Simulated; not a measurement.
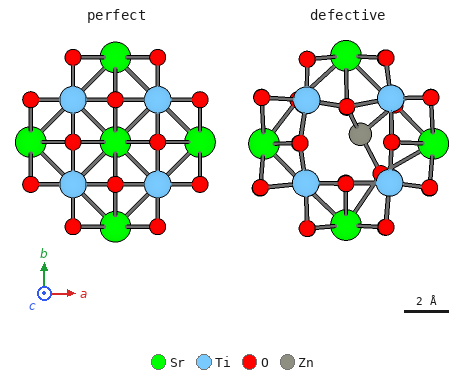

Left: perfect SrTiO3. Right: the same region with one point defect, after relaxing the atoms in a supercell of 40 sites. The picture is a ball-and-stick view of the atoms within 5.4 Å of one point, in a slice 5.0 Å thick across the line of sight, seen along the c axis.

Level of theory: DFT, PBEsol, PAW, plane waves. Set-up: plane-wave cutoff 420 eV; k-point mesh 1 × 1 × 1; mesh shifted by (0.25, 0.25, 0.25); no spin polarisation. Fermi-Dirac smearing of 0.01 eV. The axes drawn are those of the host's conventional cell.

**What kind of defect was made?**

A strontium atom is replaced by zinc.

The charge state of the cell is 0.

**What does the relaxation do around it?**

In the host the Sr atom has 12 O at 2.75 Å; the Zn atom ends with 4 O at 2.04 to 2.11 Å. Of the host's atoms, an oxygen atom moves furthest from its site, by 0.64 Å. The Zn atom itself moves 0.70 Å from where it was put.

Limits of the set-up: the periodic images lie only 7.8 Å apart, so the values are limited by the cell's size.

Timing: the PBEsol relaxation behind this (40 atoms in its input) needed 12 s of wall time on one NVIDIA GB200 GPU, with 8 threads of Arm Neoverse V2. The machine was shared, so the time is rough. The program was a development build.
